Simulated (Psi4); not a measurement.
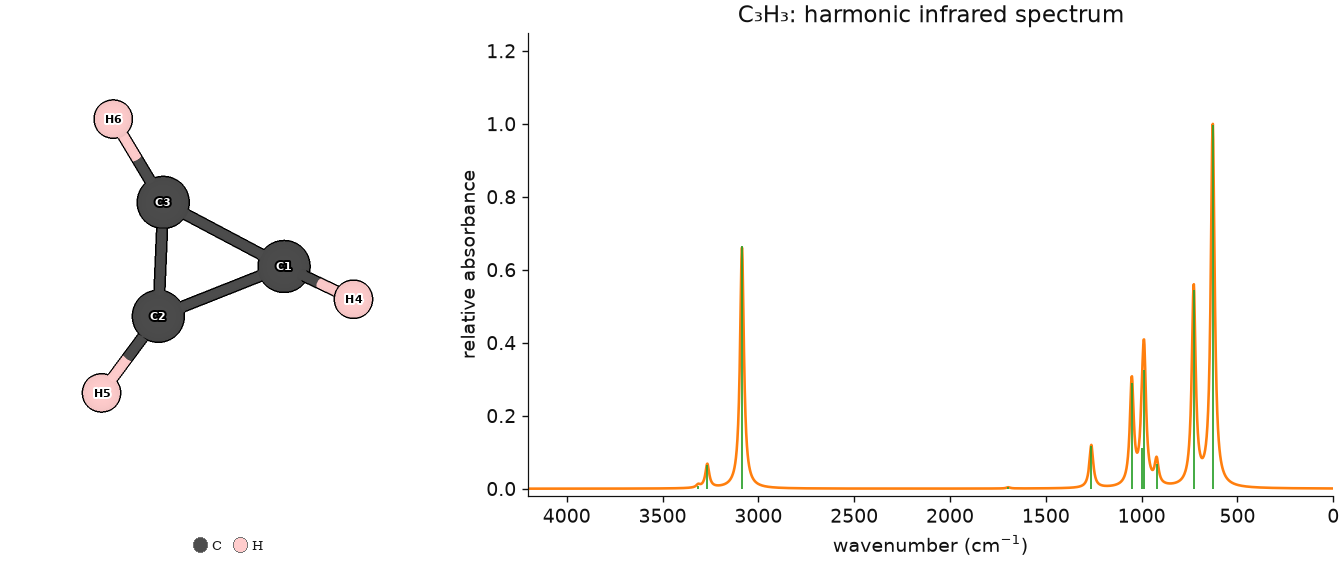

Infrared spectrum of C₃H₃, SMILES [CH]1C=C1, doublet. Unscaled harmonic wavenumbers and double-harmonic intensities, CAM-B3LYP/6-311G(d,p), Psi4 1.11, at a geometry relaxed at this level, isolated molecule. Lorentzian lines of 24 cm⁻¹ full width. Close modes add up in the curve.

### Which lines are the most intense?

629.2 cm⁻¹ (73.5 km/mol), 3085.6 cm⁻¹ (49.0 km/mol) and 728.3 cm⁻¹ (40.3 km/mol).

### Which is the highest mode?

3313.9 cm⁻¹ (0.6 km/mol), a very weak line.

### List the modes.

```
  cm⁻¹  km/mol
 629.2    73.5
 728.3    40.3
 910.6     0.0
 922.0     5.0
 987.0    24.0
 996.7     8.2
1051.4    21.5
1262.6     8.7
1695.8     0.3
3085.6    49.0
3266.6     4.8
3313.9     0.6
```

The Psi4 run behind this (6 atoms in its input) needed 7.1 min on one thread of Intel Xeon Platinum 8259CL (Skylake/Cascade Lake). Launch command: `psi4 job.inp job.out -n 1`. The host was shared with other jobs, which can slow a run.
